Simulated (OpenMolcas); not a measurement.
**How methods differ on AlNH4O2 (SMILES [NH2][Al]([OH])[OH])**

The species is AlNH4O2 (8 atoms), meant as a singlet with charge 0. As SMILES, `[NH2][Al]([OH])[OH]`. Geometry: relaxed at PBE0-D4/def2-TZVP. This is one conformer, not always the lowest.

```jsonl
{"atom": "N", "x (Å)": "-0.4534", "y (Å)": "1.3709", "z (Å)": "0.1590"}
{"atom": "Al", "x (Å)": "0.0219", "y (Å)": "-0.3143", "z (Å)": "-0.0152"}
{"atom": "O", "x (Å)": "1.5694", "y (Å)": "-0.8061", "z (Å)": "-0.5009"}
{"atom": "O", "x (Å)": "-1.1401", "y (Å)": "-1.4961", "z (Å)": "0.3242"}
{"atom": "H", "x (Å)": "0.1328", "y (Å)": "2.1700", "z (Å)": "-0.0090"}
{"atom": "H", "x (Å)": "-1.3726", "y (Å)": "1.6620", "z (Å)": "0.4477"}
{"atom": "H", "x (Å)": "2.2870", "y (Å)": "-0.2138", "z (Å)": "-0.7127"}
{"atom": "H", "x (Å)": "-0.9528", "y (Å)": "-2.4298", "z (Å)": "0.2512"}
```

Each level gives the energy change with the Al2–O3 bond stretched from 1.695 to 2.203 Å (eV). The values are calculated.

```
                        level                 kind     program  value (eV)  CPU time (all runs)
 SVWN5/6-311+G** (restricted)                  LDA  OpenMolcas        1.54                 58 s
  BLYP/6-311+G** (restricted)                  GGA  OpenMolcas        1.28                 76 s
   PBE/6-311+G** (restricted)                  GGA  OpenMolcas        1.33                 77 s
revPBE/6-311+G** (restricted)                  GGA  OpenMolcas        1.25                 81 s
 B3LYP/6-311+G** (restricted)        global hybrid  OpenMolcas        1.48                 77 s
M06-2X/6-311+G** (restricted)      hybrid meta-GGA  OpenMolcas        1.67                 88 s
  PBE0/6-311+G** (restricted)        global hybrid  OpenMolcas        1.55                 75 s
   MP2/6-311+G** (restricted)  perturbation theory  OpenMolcas        1.52                 33 s
```

The first shape isn't each level's own minimum. The values span 1.25 to 1.67 eV. CPU times are rough (shared hosts): they show what a rung costs within a factor of a few.

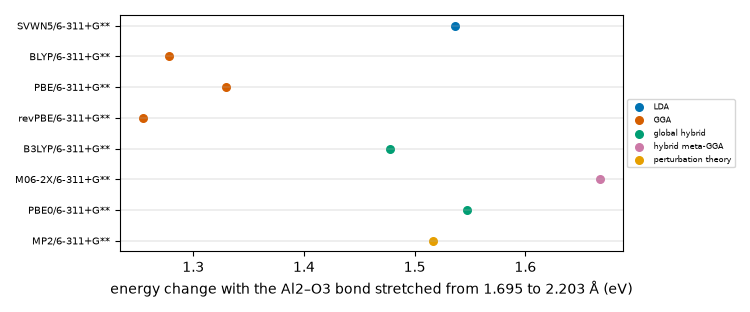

The values of the table, level by level.

Time and hardware: 16 timed runs behind this (inputs of 8 atoms) needed 16 to 47 s of wall time each (median 38 s), on one thread of Intel Xeon 6975P-C (Granite Rapids). Launch command of the longest: `pymolcas mol.input > mol.log`. The machines were shared, so the times are rough.
